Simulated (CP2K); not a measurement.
# SiH3F (SMILES F[SiH3]) at PM6

Aim: the vertical ionisation energy of SiH3F at PM6, from 2 runs. 

The calculation is run with CP2K 2026.2.

3 further runs of the same task are left out: 1 that didn't finish, 2 set aside as unsound or not needed.

### Step 1. The system as given

SiH3F has 5 atoms, charge 0, and is taken as a singlet. As SMILES, `F[SiH3]`. The shape is that of a PBE0-D4/def2-TZVP optimisation.

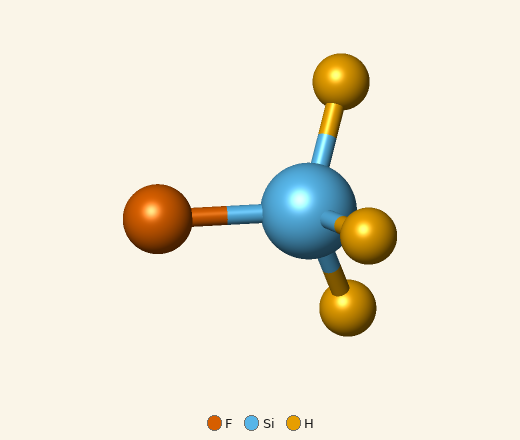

Viewed from a chosen angle; fluorine orange, silicon blue, hydrogen amber.

### Step 2. Energy and forces at PM6

Input file molecule.inp:

```
&GLOBAL
   PROJECT molecule
   RUN_TYPE ENERGY_FORCE
   PRINT_LEVEL MEDIUM
&END GLOBAL

&FORCE_EVAL
   METHOD Quickstep
   &DFT
      CHARGE 0
      MULTIPLICITY 1
      &QS
         METHOD PM6
         EPS_DEFAULT 1.0E-10
         &SE
            &COULOMB
               CUTOFF [angstrom] 50
               RC_RANGE [angstrom] 0
            &END COULOMB
            &EXCHANGE
               CUTOFF [angstrom] 50
               RC_RANGE [angstrom] 0
            &END EXCHANGE
         &END SE
      &END QS
      &POISSON
         PERIODIC NONE
         POISSON_SOLVER ANALYTIC
      &END POISSON
      &SCF
         SCF_GUESS ATOMIC
         EPS_SCF 1.0E-06
         MAX_SCF 50
         &OT ON
            MINIMIZER DIIS
            PRECONDITIONER FULL_ALL
         &END OT
         &OUTER_SCF
            EPS_SCF 1.0E-06
            MAX_SCF 8
         &END OUTER_SCF
      &END SCF
      &PRINT
         &MOMENTS
            PERIODIC F
            REFERENCE COM
            MAX_MOMENT 1
         &END MOMENTS
         &MO_CUBES
            NLUMO 1
            NHOMO -1
            WRITE_CUBE F
         &END MO_CUBES
         &HIRSHFELD OFF
         &END HIRSHFELD
      &END PRINT
   &END DFT
   &SUBSYS
      &CELL
         ABC [angstrom] 10.2 10.4 10.3
         PERIODIC NONE
      &END CELL
      &COORD
         UNIT bohr
         F     -2.4086449     0.3076474     1.6213850
         Si     0.0818251    -0.0364717    -0.0580146
         H     -0.6950413    -0.3639613    -2.7281976
         H      1.4524435    -2.3014974     0.8534003
         H      1.6639039     2.2551992     0.2331922
      &END COORD
      &TOPOLOGY
         &CENTER_COORDINATES
         &END CENTER_COORDINATES
      &END TOPOLOGY
   &END SUBSYS
   &PRINT
      &FORCES ON
      &END FORCES
   &END PRINT
&END FORCE_EVAL
```

Launch:

```bash
$ OMP_NUM_THREADS=1 cp2k.psmp -i molecule.inp > molecule.out 2>&1
```

The log of the run, cut to the lines that bear on the results:

```text
CP2K| version string:                                       CP2K version 2026.2
[...]
 GLOBAL| Method name                                                        CP2K
[...]
 GLOBAL| Run type                                                   ENERGY_FORCE
[...]
                             - Atoms:                                          5
[...]
                             - Spherical basis functions:                     16
[...]
 Number of electrons:                                                         14
[...]
     1 OT DIIS     0.15E+00    0.0     0.45947419       -18.7955675618 -1.88E+01
[...]
     5 OT DIIS     0.15E+00    0.0     0.00000025       -21.5495465200 -4.44E-11
  *** SCF run converged in     5 steps ***
  Core-core repulsion energy [eV]:                            374.82343909592862
  Core Hamiltonian energy [eV]:                              -967.43445286040640
  Two-electron integral energy [eV]:                           12.43606294730229
  Electronic energy [eV]:                                    -961.21642138675520
  Total energy [eV]:                                         -586.39298229082658
  Atomic reference energy [eV]:                               582.62417739050795
  Heat of formation [kcal/mol]:                               -86.91071255881374
[...]
 SE_DIPOLE| Moment [Debye]         -1.16318213       0.16059932       0.78425433
 SE_DIPOLE| Derivative [a.u.]       0.00000000       0.00000000       0.00000000
 *** WARNING in qs_scf_post_se.F:140 :: Printing of MO cube files not ***
 *** implemented for Semi-Empirical method.                           ***
 ENERGY| Total FORCE_EVAL ( QS ) energy [hartree]            -21.549546520015671
 FORCES| Atomic forces [hartree/bohr]
 FORCES|   Atom     x               y               z               |f|
 FORCES|      1 -1.10530487E-03  1.53864865E-04  7.46530250E-04   1.34263944E-03
 FORCES|      2  1.05205085E-02 -1.46509499E-03 -7.13247889E-03   1.27945245E-02
 FORCES|      3 -3.15509141E-04  8.65927649E-04  6.23736823E-03   6.30508836E-03
 FORCES|      4 -4.35151409E-03  4.49522942E-03 -5.06781742E-04   6.27690928E-03
 FORCES|      5 -4.74818041E-03 -4.04992694E-03  6.55362153E-04   6.27507968E-03
 FORCES| Sum     1.11022302E-16  3.46944695E-17 -1.56125113E-16
 FORCES| Total atomic force                                       1.94691316E-16
[...]
```

Run time: 0.64 s. Hardware: 1 thread of Arm Neoverse V1, shared host.

### Step 3. The doublet cation

Input file gas.inp:

```
&GLOBAL
 PROJECT_NAME gas
 RUN_TYPE ENERGY_FORCE
 PRINT_LEVEL MEDIUM
&END GLOBAL
&FORCE_EVAL
 METHOD QUICKSTEP
 &DFT
  CHARGE 1
  MULTIPLICITY 2
  SPIN_POLARIZED T
  ! Quickstep
  &QS
   METHOD PM6
   EPS_DEFAULT 1.0E-10
   &SE
    &COULOMB
     CUTOFF [angstrom] 50
     RC_RANGE [angstrom] 0
    &END COULOMB
    &EXCHANGE
     CUTOFF [angstrom] 50
     RC_RANGE [angstrom] 0
    &END EXCHANGE
   &END SE
  &END QS
  ! isolated system
  &POISSON
   PERIODIC NONE
   POISSON_SOLVER ANALYTIC
  &END POISSON
  &SCF
   SCF_GUESS ATOMIC
   EPS_SCF 1.0E-06
   MAX_SCF 150
   ADDED_MOS 4
   &DIAGONALIZATION
    ALGORITHM STANDARD
   &END DIAGONALIZATION
   &MIXING
    METHOD DIRECT_P_MIXING
    ALPHA 0.4
   &END MIXING
  &END SCF
  &PRINT
   &MOMENTS
    PERIODIC F
    REFERENCE COM
    MAX_MOMENT 1
   &END MOMENTS
   &MO ON
    ENERGIES T
    OCCUPATION_NUMBERS T
    NDIGITS 6
    &EACH
     QS_SCF 0
    &END EACH
    ADD_LAST NUMERIC
   &END MO
   &HIRSHFELD OFF
   &END HIRSHFELD
  &END PRINT
 &END DFT
 ! structure
 &SUBSYS
  ! vacuum box
  &CELL
   ABC 10.2 10.4 10.3
   PERIODIC NONE
  &END CELL
  &COORD
   UNIT bohr
   F     -2.4086449     0.3076474     1.6213850
   Si     0.0818251    -0.0364717    -0.0580146
   H     -0.6950413    -0.3639613    -2.7281976
   H      1.4524435    -2.3014974     0.8534003
   H      1.6639039     2.2551992     0.2331922
  &END COORD
  &TOPOLOGY
   &CENTER_COORDINATES
   &END CENTER_COORDINATES
  &END TOPOLOGY
 &END SUBSYS
 &PRINT
  &FORCES ON
  &END FORCES
 &END PRINT
&END FORCE_EVAL
```

Launch:

```bash
$ OMP_NUM_THREADS=1 cp2k.psmp -i gas.inp -o gas.out
```

The log of the run, cut to the lines that bear on the results:

```text
CP2K| version string:                                       CP2K version 2026.2
[...]
 GLOBAL| Method name                                                        CP2K
[...]
 GLOBAL| Run type                                                   ENERGY_FORCE
[...]
                             - Atoms:                                          5
[...]
                             - Spherical basis functions:                     16
[...]
 Number of electrons:                                                          7
[...]
     1 P_Mix/Diag. 0.40E+00    0.0     0.44453786       -18.7320222594 -1.87E+01
[...]
    36 DIIS/Diag.  0.17E-06    0.0     0.00000038       -21.1384574477 -3.12E-12
  *** SCF run converged in    36 steps ***
  Core-core repulsion energy [eV]:                            374.82343909592862
  Core Hamiltonian energy [eV]:                              -942.31509366957971
  Two-electron integral energy [eV]:                          -15.43005034264578
  Electronic energy [eV]:                                    -950.03011884090245
  Total energy [eV]:                                         -575.20667974497394
  Atomic reference energy [eV]:                               582.62417739050795
  Heat of formation [kcal/mol]:                               171.05157280021871
[...]
 SE_DIPOLE| Moment [Debye]         -3.05413438       0.77294847       4.59296836
 SE_DIPOLE| Derivative [a.u.]       0.00000000       0.00000000       0.00000000
 ENERGY| Total FORCE_EVAL ( QS ) energy [hartree]            -21.138457447705694
 FORCES| Atomic forces [hartree/bohr]
 FORCES|   Atom     x               y               z               |f|
 FORCES|      1  1.10759619E-02 -2.61515798E-03 -1.53053150E-02   1.90727200E-02
 FORCES|      2  1.27487240E-02  1.05821106E-02  8.06557034E-02   8.23398659E-02
 FORCES|      3 -8.56824619E-03 -5.14253275E-03 -4.02428623E-02   4.14650269E-02
 FORCES|      4 -7.81275380E-03 -5.74739757E-03 -1.19776735E-02   1.54122147E-02
 FORCES|      5 -7.44368588E-03  2.92297772E-03 -1.31298526E-02   1.53735255E-02
 FORCES| Sum     2.42861287E-17  2.77555756E-17 -3.46944695E-17
 FORCES| Total atomic force                                       5.06349113E-17
[...]
```

Run time: 0.32 s. Hardware: 1 thread of Arm Neoverse V1, shared host.

### Step 4. Outcome

At PM6:

```
                                                 quantity           value
                              singlet SiH3F: total energy    -21.54955 Eh
                             singlet SiH3F: dipole moment          1.41 D
 singlet SiH3F: heat of formation at this unrelaxed shape  -86.9 kcal/mol
                  singlet SiH3F: largest force on an atom      0.658 eV/Å
                             doublet cation: total energy    -21.13846 Eh
       doublet cation: HOMO energy (highest over α and β)       -16.52 eV
        doublet cation: LUMO energy (lowest over α and β)       -10.88 eV
doublet cation: heat of formation at this unrelaxed shape  171.1 kcal/mol
                 doublet cation: largest force on an atom      4.234 eV/Å
       vertical ionisation energy (to the doublet cation)       11.186 eV
```

In words: The vertical ionisation energy comes to 11.19 eV (258 kcal/mol). The largest force (singlet SiH3F) is 0.66 eV/Å: the shape isn't a stationary point for this species at this level.
